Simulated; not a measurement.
**C₁₂H₁₆Nb (Nb(C5H4Me)2H2) (charge −1): density, localisation and related maps**

| atom | x (Å) | y (Å) | z (Å) |
| --- | --- | --- | --- |
| Nb | -0.0962 | -0.0305 | -0.0008 |
| C | 0.3688 | -0.3267 | 2.3852 |
| C | 1.6571 | -0.7663 | 3.0173 |
| C | -0.0536 | 1.0182 | 2.1953 |
| C | -1.3790 | 1.0351 | 1.6380 |
| C | -1.7850 | -0.3521 | 1.4924 |
| C | -0.6924 | -1.1956 | 1.9471 |
| H | 2.0036 | -1.7259 | 2.5855 |
| H | 1.5419 | -0.9032 | 4.1190 |
| H | 2.4591 | -0.0202 | 2.8469 |
| H | 0.5630 | 1.9010 | 2.4044 |
| H | -1.9897 | 1.9260 | 1.4532 |
| H | -2.7758 | -0.7008 | 1.1785 |
| H | -0.6969 | -2.2877 | 2.0464 |
| C | 0.1505 | 0.4929 | -2.3807 |
| C | 0.9539 | 1.6026 | -2.9938 |
| C | 0.5857 | -0.8476 | -2.1889 |
| C | -0.4932 | -1.6349 | -1.6560 |
| C | -1.6318 | -0.7424 | -1.5240 |
| C | -1.2250 | 0.5814 | -1.9645 |
| H | 0.6710 | 2.5826 | -2.5613 |
| H | 0.7989 | 1.6530 | -4.0981 |
| H | 2.0373 | 1.4604 | -2.8062 |
| H | 1.6042 | -1.2066 | -2.3813 |
| H | -0.4758 | -2.7160 | -1.4780 |
| H | -2.6460 | -1.0358 | -1.2288 |
| H | -1.8614 | 1.4683 | -2.0693 |
| H | 0.8493 | 1.4957 | -0.1470 |
| H | 1.5573 | -0.7251 | 0.1692 |

Geometry: PBE-D4/def2-SVP; core potentials replace the inner electrons of Nb; the highest occupied orbital lies above zero, a sign that basis and functional describe the outermost electron poorly.

Theory: RKS PBE0-D4/def2-TZVP.

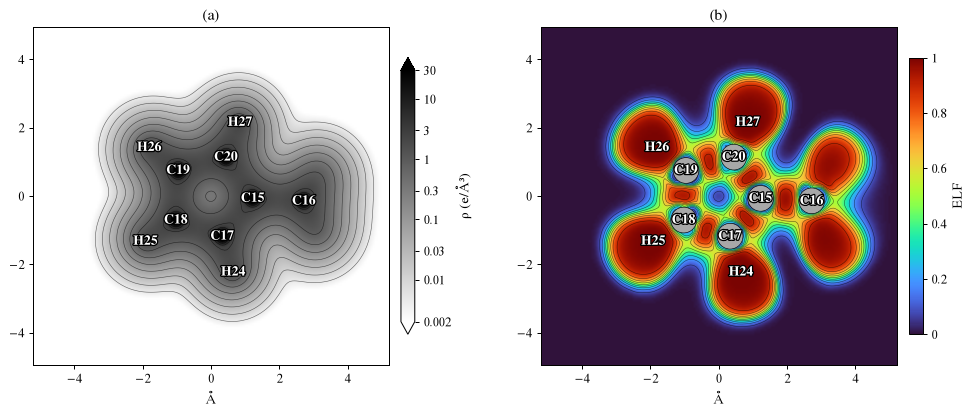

Figure 1. (a) electron density; (b) ELF on the plane of atoms C15, C17 and C18. Grey discs cover the atomic cores in the ELF map.

### What does the map show?

- The section cuts through C and H sites.
- C–C (1.42 Å): ρ is about 2 e/Å³ halfway; the ELF peaks at about 0.95 between the atoms (localised, covalent bonding).
- C–H (1.10 Å): ρ at the midpoint is about 2 e/Å³; the ELF climbs to about 1 towards the hydrogen, as it does in any bond to H; an ordinary covalent bond to hydrogen.
- C–C (1.50 Å): ρ at the midpoint is about 1.7 e/Å³; the ELF peaks at about 0.95 between the atoms; localised, covalent bonding.

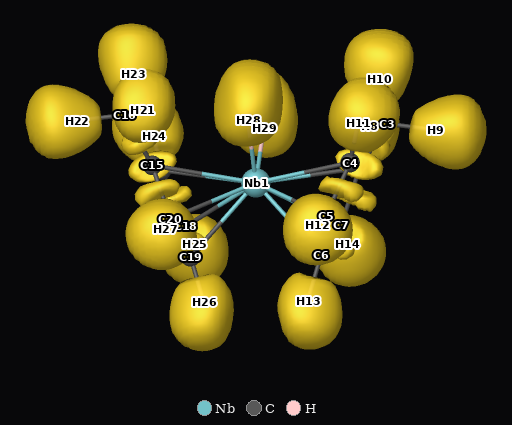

Figure 2. Isosurface of the ELF at 0.85 (yellow), seen at an oblique angle. Only the valence region is drawn (cores and ρ < 0.01 e/Å³ removed).

### Where are the electrons localised?

At this value the surface marks out twelve regions between bonded C–C atoms (shared pairs) and 16 regions around hydrogen nuclei.


 C–Nb (2.28 Å): the ELF peaks at about 0.75 in the valence shell of C, 0.7 Å from its nucleus, and is about 0.25 at the midpoint.

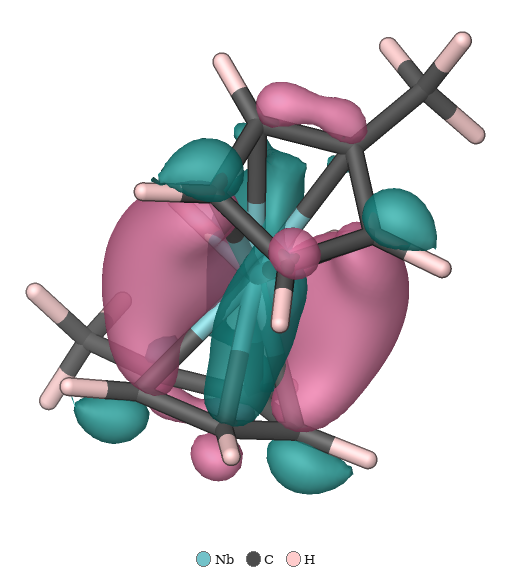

Figure 3. The HOMO at ±0.1 Å⁻³ᐟ² (teal and pink are the two phases), seen at an oblique angle.

### Describe this orbital and give its energy.

Its weight (Hirshfeld) is mainly on Nb1 (about 50 %). Its energy is 0.51 eV.

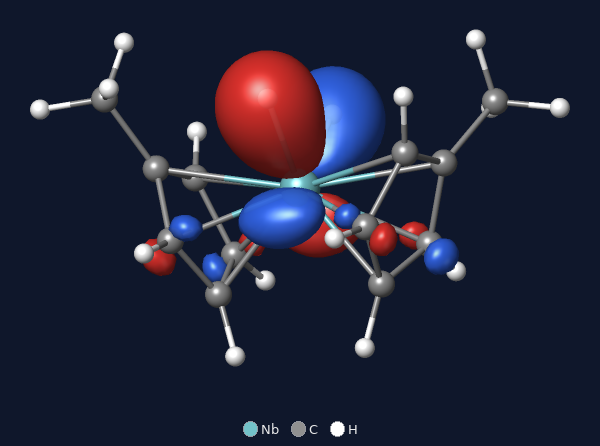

Figure 4. The HOMO−1 at ±0.15 Å⁻³ᐟ² (blue and red are the two phases), seen at a tilt.

### Where does this orbital lie, and at what energy?

It lies mainly on Nb1 (about 35 %), H29 (about 20 %) and H28 (about 20 %). Its energy is −2.19 eV.

The PBE0-D4/def2-TZVP single point behind this (29 atoms in its input) needed 4.2 s (wall time) on one NVIDIA H100 GPU, with 2 threads of AMD EPYC 7R13. Command: `dft run in.yaml --threads 2 --pin off --events-out ev --progress --plain --max-ram 22528MiB --backend cuda --devices 0, --max-vram 18GiB`. The host and GPU were shared with other jobs. The program was a development build.
